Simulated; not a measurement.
# ScCu2: the cost of one run

Program: an electronic-structure code. Level of theory: DFT PBE, scalar-relativistic, plane waves, PAW. These are calculated values, not measurements.

**1. Starting point**

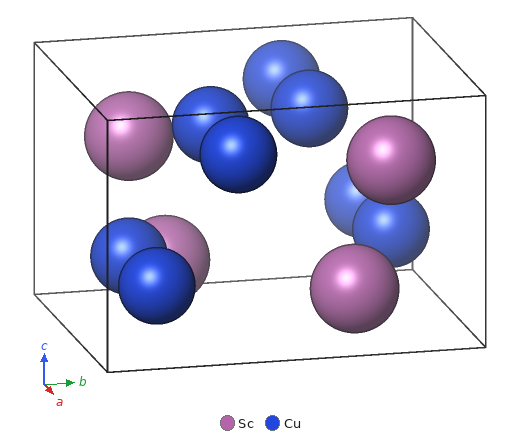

Start, viewed slightly off an axis; scandium pink, copper blue. The cell drawn here is the conventional one.

As a file:

```cif
data_structure
_symmetry_space_group_name_H-M 'Ima2'
_symmetry_Int_Tables_number 46
_cell_length_a 5.8055
_cell_length_b 7.4664
_cell_length_c 5.0040
_cell_angle_alpha 90.000
_cell_angle_beta 90.000
_cell_angle_gamma 90.000
_cell_volume 216.90
loop_
_atom_site_label
_atom_site_type_symbol
_atom_site_symmetry_multiplicity
_atom_site_Wyckoff_symbol
_atom_site_fract_x
_atom_site_fract_y
_atom_site_fract_z
_atom_site_occupancy
Sc1 Sc 4 b 0.25000 0.79822 0.18603 1
Cu1 Cu 8 c 0.06072 0.14216 0.81090 1
```

A structure generator made this guess: random cell by space group and Wyckoff sites (Ima2, No. 46). The dimensions are guesses.

**2. The guess as it stands, on a coarse mesh**

Contents of input.yaml:

```yaml
crystal:
  lattice:
    - [-2.9027745, 3.73317784, 2.50200015]
    - [2.9027745, -3.73317784, 2.50200015]
    - [2.9027745, 3.73317784, -2.50200015]
  atoms:
    - { symbol: Sc, position: [0.51575157, 0.0639675, 0.95178406] }
    - { symbol: Sc, position: [0.11218344, 0.5639675, 0.04821594] }
    - { symbol: Cu, position: [0.54693313, 0.24981465, 0.41855339] }
    - { symbol: Cu, position: [0.83126126, 0.12837974, 0.58144661] }
    - { symbol: Cu, position: [0.83126126, 0.74981465, 0.20288153] }
    - { symbol: Cu, position: [0.54693313, 0.62837974, 0.79711847] }
basis:
  ecutwfc: 420
kpoints:
  mp_grid: { grid: [4, 4, 4] }
hamiltonian:
  xc: pbe
scf:
  occupations: { method: gaussian, width: 0.1 }
  lower_state_search: "off"
output:
  forces: true
  stress: true
  eigenvalues: true
```

Command:

```sh
dft run input.yaml --threads 4 --pin off --max-ram 8192MiB --backend cpu --events-out ev --progress --plain --runs-dir out
```

**Question.** How long does this run take on 4 threads of Arm Neoverse V2, shared host, and how much memory does it need?

About 3.4 s, with a peak of 0.45 GiB.
